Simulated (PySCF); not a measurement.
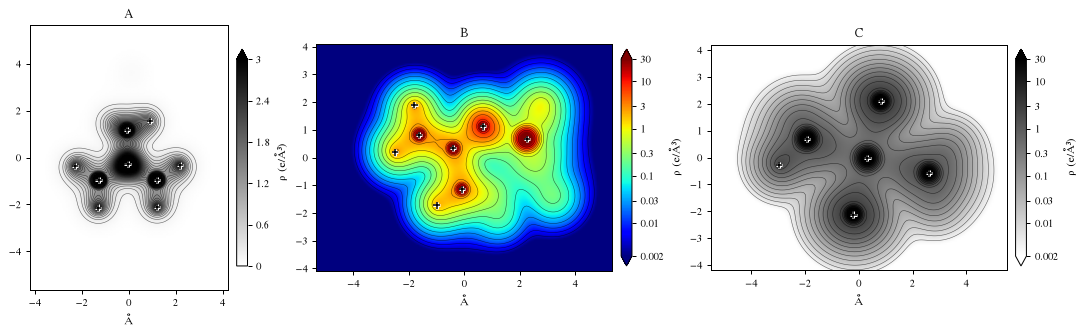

The total electron density of 3 systems, each on a plane through atoms (crosses mark nuclei in the plane).

The calculation used PySCF, PBE0/pcSseg-1, SCF density, gas phase, non-relativistic.

System 1: Cl₄H₆P₂Si (SMILES P->[Si](<-P)(Cl)(Cl)(Cl)Cl), the plane of atoms P6, Si1 and Cl13. Geometry: PBE0-D3(BJ)/def2-SVP.

```xyz
13

Si   -0.0526   -0.0802    0.0020
P    -0.0649    0.0892    2.3640
H     0.4287    1.3082    2.8803
H     0.7463   -0.8653    3.0168
H    -1.2931   -0.0455    3.0550
P     0.0904   -0.0657   -2.3620
H     1.1910    0.6387   -2.9000
H    -1.0064    0.5532   -3.0001
H     0.1726   -1.3021   -3.0461
Cl    2.1134    0.1544    0.1783
Cl   -2.2015   -0.2987   -0.1371
Cl   -0.2598    2.0894   -0.1793
Cl    0.1665   -2.2278    0.1505
```

System 2: C₅H₁₃B₂N (SMILES BN(B)CC1CCC1), the plane of atoms N2, B1 and H10. Geometry: GFN2-xTB.

```tsv
atom	x (Å)	y (Å)	z (Å)
B	2.1808	-0.5848	1.4356
N	1.7940	0.2506	0.3668
B	2.2974	1.5592	0.1932
C	0.8205	-0.2426	-0.6074
C	-0.5722	0.3144	-0.3262
C	-1.7099	-0.2314	-1.2097
C	-2.5218	-0.5597	0.0526
C	-1.2966	-0.2291	0.9192
H	1.7808	-1.6858	1.4929
H	2.9153	-0.1761	2.2462
H	1.9814	2.1810	-0.7500
H	3.0353	2.0003	0.9831
H	1.1239	0.0590	-1.6152
H	0.7863	-1.3343	-0.5694
H	-0.5250	1.4050	-0.3317
H	-2.1632	0.4849	-1.8916
H	-1.4179	-1.1150	-1.7740
H	-2.8878	-1.5818	0.1243
H	-3.3544	0.1217	0.2139
H	-1.4632	0.4897	1.7188
H	-0.8125	-1.1083	1.3383
```

System 3: C₆H₁₀O₂Si, the plane of atoms H10, C1 and H11. Geometry: GFN2-xTB.

```yaml
atoms:
  - { symbol: C, position_ang: [2.3192, -1.1120, 1.1256] }
  - { symbol: C, position_ang: [1.2301, -0.7818, 0.4460] }
  - { symbol: O, position_ang: [0.1110, -1.5166, 0.4950] }
  - { symbol: Si, position_ang: [-1.2588, -1.3278, -0.3756] }
  - { symbol: C, position_ang: [-1.9647, 0.4553, -0.2936] }
  - { symbol: C, position_ang: [-1.0680, 1.4197, 0.4175] }
  - { symbol: C, position_ang: [0.2576, 1.4462, 0.3773] }
  - { symbol: C, position_ang: [1.1139, 0.4729, -0.3930] }
  - { symbol: O, position_ang: [0.5387, 0.0858, -1.6239] }
  - { symbol: H, position_ang: [2.3390, -1.9934, 1.7396] }
  - { symbol: H, position_ang: [3.2074, -0.5106, 1.0846] }
  - { symbol: H, position_ang: [-2.0882, -2.1945, 0.4635] }
  - { symbol: H, position_ang: [-1.1679, -1.8185, -1.7466] }
  - { symbol: H, position_ang: [-2.9278, 0.4465, 0.2167] }
  - { symbol: H, position_ang: [-2.1731, 0.8309, -1.2983] }
  - { symbol: H, position_ang: [-1.5683, 2.1668, 1.0226] }
  - { symbol: H, position_ang: [0.8054, 2.1777, 0.9536] }
  - { symbol: H, position_ang: [2.1130, 0.8983, -0.5636] }
  - { symbol: H, position_ang: [0.1717, 0.8642, -2.0549] }
```

Which map belongs to which system?

Panel A is system 2, C₅H₁₃B₂N: the plane holds B, N, C and H. B–N (1.41 Å): ρ is about 1.9 e/Å³ halfway. Panel B is system 3, C₆H₁₀O₂Si: the plane holds C, O, Si and H. C–C (1.33 Å): the density is about 2.3 e/Å³ at the midpoint. Panel C is system 1, Cl₄H₆P₂Si: the plane holds Si, P, H and Cl. Si–Cl (2.16 Å): ρ at the midpoint is about 0.77 e/Å³.

Run times: 3 timed runs behind this (PBE0/pcSseg-1 NMR shielding; inputs of 13 to 21 atoms) needed 41 to 66 s of wall time each, on one thread of Arm Neoverse V1. The hosts were shared with other jobs.
